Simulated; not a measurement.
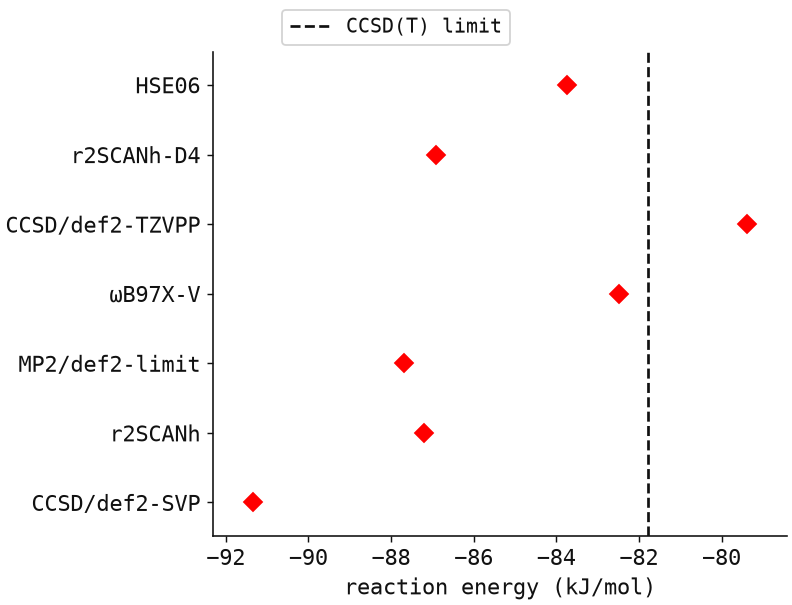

Electronic reaction energy of C₂H₆BFSe (C[Se]B(C)F) + HCl (Cl) → CH₃BClFSe (C[Se]B(F)Cl) + CH₄ (C) (SMILES in brackets) at several levels (functionals in def2-TZVPP unless a basis is named), isolated molecules at PBE0-D4 triple-zeta geometries, minima by their frequencies, no zero-point or thermal terms. The line is frozen-core CCSD(T) at the basis limit (MP2 extrapolated from triple and quadruple zeta, plus CCSD(T) less MP2 in a smaller set). No dispersion term is added to HSE06 and r2SCANh. The distance of CCSD/def2-TZVPP and CCSD/def2-SVP to the limit includes basis error.

> What range do the values span, the line included?

From −91.4 kJ/mol (CCSD/def2-SVP) to −79.4 kJ/mol (CCSD/def2-TZVPP).

> Which level comes closest to the line (CCSD(T) limit), and which misses most?

Closest ωB97X-V (−82.5 kJ/mol), against −81.8 kJ/mol; farthest CCSD/def2-SVP (−91.4 kJ/mol).

Caveats: no scalar relativity up to krypton; outer-core shells are correlated without core-valence functions, which makes the correlated values less sure; one conformer of each flexible molecule.
